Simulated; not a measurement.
## Run report: CH6F2N (charge +1), molecular dynamics (part 4 of 4)

Continued. System: CH6F2N, charge +1. Method: RKS revPBE-D4/STO-3G. It belongs to a series of runs on one base structure; here: dynamics from the start.

Geometry of the input (Å):
```
N  0.0556  0.0955  -1.5996
H  0.3033  -0.3443  -0.5080
H  0.8693  0.6536  -1.9942
H  -0.7928  0.7359  -1.5866
H  -0.1504  -0.6864  -2.2891
F  -1.1907  0.5478  1.1382
C  -0.0720  -0.0482  1.6932
F  0.5864  -0.8532  0.6005
H  0.7049  0.7050  2.0428
H  -0.3134  -0.8057  2.5028
```

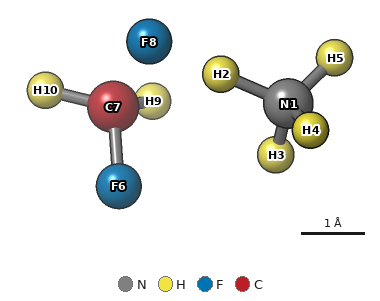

*The geometry at step 126 of the log (ball-and-stick view, seen at an oblique angle; atoms are numbered from 1 in the order of the input).*

**Trajectory as extended XYZ, continued**
```
10
Properties=species:S:1:pos:R:3:forces:R:3 step=101 time_fs=50.5 energy=-7939.92716 temperature=499.2
N     0.1224    0.1703   -1.4642    0.5521   0.0390  -2.2343
H     0.4727   -0.3791   -0.4432   -0.2486  -0.5164  -0.2305
H    -0.0022    1.2311   -1.5050   -0.6670  -0.1938   0.7878
H    -0.7828   -0.3300   -1.7668    0.2002   0.7344   0.1572
H     0.7627    0.0708   -2.3369   -0.0845  -0.6874   0.9799
F    -1.2286    0.5215    1.1623    0.8087  -0.0090   0.1312
C     0.0642    0.1399    1.5112   -0.0085  -0.3024  -0.3926
F     0.4426   -1.0507    0.6055    0.2871   1.7343  -0.2174
H     0.8710    0.9564    1.4844   -0.4399  -0.2121  -0.7528
H     0.1728   -0.3545    2.4752   -0.3997  -0.5866   1.7716
10
Properties=species:S:1:pos:R:3:forces:R:3 step=105 time_fs=52.5 energy=-7939.84307 temperature=419.3
N     0.1149    0.1666   -1.4637    3.3136  -0.0202  -2.6921
H     0.4699   -0.4543   -0.4581   -0.4383   0.0750  -0.1913
H    -0.0021    1.2183   -1.4748   -0.8470   0.2016   0.8019
H    -0.7294   -0.3208   -1.8298   -1.2158   0.0371  -0.3523
H     0.8285    0.1130   -2.3353   -1.0838  -0.6345   1.9549
F    -1.2323    0.5245    1.1705    0.9208   0.0918   0.0235
C     0.0688    0.1525    1.5031   -1.4472  -2.2719   0.3465
F     0.4454   -1.0516    0.6075    0.3190   1.3612  -0.5169
H     0.8508    0.9275    1.4537    0.6759   0.9076  -0.5334
H     0.1422   -0.4269    2.4491   -0.1972   0.2522   1.1592
10
Properties=species:S:1:pos:R:3:forces:R:3 step=108 time_fs=54.0 energy=-7939.90283 temperature=476.5
N     0.1147    0.1638   -1.4681    2.8711  -0.2591  -1.9352
H     0.4572   -0.5101   -0.4742   -0.5421   0.5157  -0.1061
H    -0.0226    1.2124   -1.4322   -0.7276   0.1184   0.6871
H    -0.7153   -0.3107   -1.8841   -1.1181   0.0343  -0.3451
H     0.8537    0.1287   -2.2881   -0.7558  -0.5138   1.2829
F    -1.2339    0.5269    1.1768    0.9181   0.1468  -0.0766
C     0.0695    0.1577    1.4975   -1.7819  -3.2965   1.3632
F     0.4480   -1.0505    0.6083    0.2877   1.0205  -0.6223
H     0.8492    0.9252    1.4169    0.8437   1.0226  -0.3040
H     0.1139   -0.4768    2.4603    0.0048   1.2112   0.0560
10
Properties=species:S:1:pos:R:3:forces:R:3 step=112 time_fs=56.0 energy=-7939.98108 temperature=551.3
N     0.1203    0.1593   -1.4781   -0.9077  -0.5992  -0.0228
H     0.4221   -0.5663   -0.4987   -0.5788   0.9128   0.0491
H    -0.0727    1.2060   -1.3535   -0.2321  -0.5384   0.3321
H    -0.7278   -0.2935   -1.9653    0.3244   0.5601   0.3100
H     0.8691    0.1335   -2.1906    1.1573  -0.1904  -0.9925
F    -1.2344    0.5303    1.1850    0.7603   0.1782  -0.2209
C     0.0658    0.1556    1.4939   -0.7794  -2.5422   1.5788
F     0.4519   -1.0472    0.6083    0.1602   0.6141  -0.6260
H     0.8705    0.9514    1.3590   -0.2181  -0.1037   0.1500
H     0.0774   -0.5019    2.4759    0.3139   1.7089  -0.5579
10
Properties=species:S:1:pos:R:3:forces:R:3 step=115 time_fs=57.5 energy=-7939.97555 temperature=547.8
N     0.1236    0.1549   -1.4861   -2.7760  -0.6279   0.7311
H     0.3815   -0.5865   -0.5162   -0.4852   0.9719   0.1391
H    -0.1171    1.1895   -1.2853    0.2427  -0.8665  -0.0317
H    -0.7330   -0.2683   -2.0203    1.0157   0.6186   0.5716
H     0.9039    0.1316   -2.1355    1.8295   0.1389  -1.6790
F    -1.2338    0.5332    1.1909    0.5359   0.1751  -0.3361
C     0.0612    0.1486    1.4944    0.0608  -1.3175   0.8932
F     0.4550   -1.0439    0.6074    0.0054   0.4071  -0.5537
H     0.8839    0.9714    1.3184   -0.9299  -0.8792   0.4946
H     0.0572   -0.4794    2.4756    0.5012   1.3794  -0.2291
10
Properties=species:S:1:pos:R:3:forces:R:3 step=119 time_fs=59.5 energy=-7940.11260 temperature=677.9
N     0.1221    0.1475   -1.4954   -0.6348  -0.5535  -0.2579
H     0.3121   -0.5822   -0.5347   -0.1589   0.6305   0.1948
H    -0.1673    1.1404   -1.1965    0.6193  -0.4409  -0.3599
H    -0.7082   -0.2160   -2.0763    0.6298   0.0875   0.1311
H     1.0004    0.1349   -2.1092   -0.4952   0.4844   0.0667
F    -1.2320    0.5372    1.1981    0.1474   0.1281  -0.4880
C     0.0553    0.1359    1.4972    0.5144   0.0950  -0.6013
F     0.4592   -1.0388    0.6053   -0.2729   0.2800  -0.3718
H     0.8711    0.9689    1.2812   -0.9905  -1.0364   0.7131
H     0.0473   -0.4069    2.4718    0.6414   0.3253   0.9733
10
Properties=species:S:1:pos:R:3:forces:R:3 step=122 time_fs=61.0 energy=-7940.08637 temperature=653.8
N     0.1195    0.1410   -1.5026    1.4650  -0.3207  -0.4283
H     0.2554   -0.5626   -0.5439    0.1905   0.0733   0.2116
H    -0.1904    1.0918   -1.1380    0.6223   0.2751  -0.4375
H    -0.6731   -0.1734   -2.1143   -0.2359  -0.4326  -0.5666
H     1.0670    0.1485   -2.0930   -1.9598   0.5104   1.0198
F    -1.2305    0.5404    1.2028   -0.1573   0.0457  -0.5787
C     0.0518    0.1262    1.4984    0.2709   0.2802  -1.0394
F     0.4620   -1.0346    0.6033   -0.5102   0.2484  -0.2091
H     0.8374    0.9419    1.2706   -0.3325  -0.4190   0.5817
H     0.0557   -0.3417    2.4900    0.6470  -0.2607   1.4466
10
Properties=species:S:1:pos:R:3:forces:R:3 step=126 time_fs=63.0 energy=-7940.03540 temperature=604.2
N     0.1193    0.1317   -1.5130    1.3632   0.0152   0.0419
H     0.1875   -0.5366   -0.5492    0.6208  -0.7353   0.1571
H    -0.2012    1.0379   -1.0751    0.4435   0.8714  -0.5981
H    -0.6346   -0.1310   -2.1842   -0.4651  -0.5344  -0.6797
H     1.0925    0.1831   -2.0389   -1.7339   0.3527   0.8857
F    -1.2287    0.5448    1.2082   -0.4724  -0.1306  -0.6225
C     0.0477    0.1137    1.4977   -0.4999  -0.7204   0.5934
F     0.4648   -1.0285    0.6002   -0.7801   0.1563  -0.0159
H     0.7861    0.8969    1.2739    1.0722   1.0107   0.0625
H     0.0878   -0.2624    2.5570    0.4517  -0.2856   0.1756
10
Properties=species:S:1:pos:R:3:forces:R:3 step=129 time_fs=64.5 energy=-7939.97129 temperature=541.6
N     0.1216    0.1246   -1.5209   -1.1939   0.1556   0.6051
H     0.1511   -0.5334   -0.5492    0.8090  -1.0103  -0.0157
H    -0.1976    1.0175   -1.0428    0.2870   0.7341  -0.8590
H    -0.6164   -0.1123   -2.2526    0.2509  -0.2135   0.1524
H     1.0691    0.2183   -1.9764    0.1432   0.2790  -0.0843
F    -1.2280    0.5479    1.2113   -0.5711  -0.2977  -0.5765
C     0.0438    0.1032    1.4980   -0.3781  -0.6737   1.9697
F     0.4658   -1.0237    0.5978   -0.8948  -0.0171   0.0949
H     0.7705    0.8843    1.2794    1.3964   1.3509  -0.1901
H     0.1236   -0.2105    2.6149    0.1514  -0.3072  -1.0964
10
Properties=species:S:1:pos:R:3:forces:R:3 step=133 time_fs=66.5 energy=-7939.82047 temperature=397.7
N     0.1210    0.1155   -1.5297   -3.5102   0.2074   1.2297
H     0.1295   -0.5616   -0.5509    0.8042  -0.6986  -0.3339
H    -0.1844    1.0129   -1.0289   -0.0589   0.2460  -1.0263
H    -0.5821   -0.0937   -2.3362    0.8198   0.0648   0.9977
H     1.0510    0.2751   -1.8995    2.2499   0.2448  -1.0623
F    -1.2280    0.5514    1.2146   -0.4893  -0.5299  -0.4139
C     0.0380    0.0878    1.5039    1.0830   1.3561   2.1148
F     0.4657   -1.0175    0.5948   -0.8960  -0.3804   0.2268
H     0.7910    0.9072    1.2813    0.2513   0.1368  -0.0661
H     0.1751   -0.1528    2.6545   -0.2538  -0.6468  -1.6664
10
Properties=species:S:1:pos:R:3:forces:R:3 step=136 time_fs=68.0 energy=-7939.83313 temperature=407.9
N     0.1150    0.1091   -1.5342   -1.1097   0.5986   0.9000
H     0.1333   -0.6007   -0.5596    0.6105  -0.1478  -0.4475
H    -0.1753    1.0171   -1.0437   -0.4246   0.0680  -0.8335
H    -0.5376   -0.0789   -2.3765    0.5110   0.0093   0.7896
H     1.0857    0.3230   -1.8651    0.6599  -0.2813  -0.5548
F    -1.2287    0.5534    1.2164   -0.3035  -0.6796  -0.2318
C     0.0356    0.0788    1.5127    1.8790   2.8678   1.0555
F     0.4644   -1.0132    0.5928   -0.7942  -0.6797   0.3343
H     0.8158    0.9310    1.2807   -0.6132  -0.7632   0.0790
H     0.2083   -0.1250    2.6444   -0.4152  -0.9920  -1.0908
10
Properties=species:S:1:pos:R:3:forces:R:3 step=140 time_fs=70.0 energy=-7939.73386 temperature=313.6
N     0.1052    0.1022   -1.5380    2.7988   1.2160   0.8031
H     0.1577   -0.6557   -0.5855    0.2168   0.5766  -0.2407
H    -0.1783    1.0252   -1.0895   -0.7847   0.0715  -0.3388
H    -0.4644   -0.0601   -2.4079   -0.3462  -0.3020  -0.2723
H     1.1455    0.3748   -1.8357   -1.7518  -1.0620   0.0905
F    -1.2301    0.5548    1.2185    0.0052  -0.8044   0.0478
C     0.0376    0.0749    1.5267    1.7425   3.6730  -1.2877
F     0.4612   -1.0089    0.5909   -0.6146  -0.9720   0.3886
H     0.8282    0.9372    1.2826   -0.9172  -1.0113   0.1534
H     0.2393   -0.1224    2.6006   -0.3487  -1.3853   0.6562
10
Properties=species:S:1:pos:R:3:forces:R:3 step=143 time_fs=71.5 energy=-7939.73375 temperature=314.0
N     0.1021    0.0991   -1.5395    3.4510   1.3569   0.5505
H     0.1822   -0.6843   -0.6112   -0.0874   0.8868   0.1482
H    -0.1993    1.0330   -1.1336   -0.8369   0.0098  -0.0073
H    -0.4157   -0.0527   -2.4350   -0.5654  -0.5049  -0.5686
H     1.1530    0.3892   -1.8132   -1.9030  -1.1242   0.1216
F    -1.2312    0.5549    1.2201    0.2156  -0.8234   0.2372
C     0.0427    0.0795    1.5351    0.9975   3.1204  -2.3117
F     0.4581   -1.0068    0.5899   -0.5085  -1.0467   0.2973
H     0.8156    0.9176    1.2877   -0.4731  -0.4563   0.1049
H     0.2535   -0.1541    2.5794   -0.2898  -1.4183   1.4280
10
Properties=species:S:1:pos:R:3:forces:R:3 step=147 time_fs=73.5 energy=-7939.89921 temperature=470.9
N     0.1056    0.0982   -1.5405    0.9407   1.1016  -0.5525
H     0.2111   -0.6931   -0.6387   -0.4230   0.8636   0.7267
H    -0.2544    1.0422   -1.1923   -0.5519  -0.3708   0.1863
H    -0.3674   -0.0599   -2.4858   -0.1413  -0.5849   0.4020
H     1.1071    0.3736   -1.7806    0.1756  -0.3552  -0.2938
F    -1.2322    0.5534    1.2227    0.4533  -0.7541   0.3965
C     0.0521    0.0937    1.5402   -0.3523   0.6206  -1.0015
F     0.4529   -1.0059    0.5890   -0.4293  -0.9028   0.0552
H     0.7876    0.8814    1.2972    0.8473   1.0246  -0.0966
H     0.2616   -0.2411    2.5928   -0.5192  -0.6426   0.1775
10
Properties=species:S:1:pos:R:3:forces:R:3 step=150 time_fs=75.0 energy=-7939.84498 temperature=421.3
N     0.1103    0.0995   -1.5420   -1.7837   0.6775  -1.0499
H     0.2229   -0.6781   -0.6425   -0.5684   0.6070   0.9847
H    -0.3099    1.0408   -1.2321   -0.1204  -0.6499   0.1796
H    -0.3361   -0.0798   -2.5165    0.1007  -0.5975   1.1033
H     1.0727    0.3515   -1.7625    2.3656   0.5451  -0.6806
F    -1.2324    0.5514    1.2252    0.6286  -0.6576   0.4409
C     0.0586    0.1061    1.5417   -0.9865  -1.2081   0.3118
F     0.4485   -1.0065    0.5885   -0.4045  -0.6209  -0.1174
H     0.7842    0.8758    1.3025    1.4073   1.6074  -0.0982
H     0.2553   -0.3240    2.6106   -0.6386   0.2969  -1.0742
```

**Key numbers**

- outcome: finished
- mean temperature over the second half: 477 K
- trajectory: 150 steps, 75 fs
- ensemble: nve
- temperature in the input: 1000.0 K
- time step: 0.5 fs
- potential energy (last step): −7939.8450 eV
- mean-field energy (last step): −7939.5219 eV
- largest force (length of the vector) (last step): 2.521 eV/Å
- hardware: 1 thread of Arm Neoverse V1, 24 GiB of memory available, shared host
- wall time: 2.4 min
- peak memory: 0.078 GiB

**Remarks**

So short a trajectory is not equilibrated.
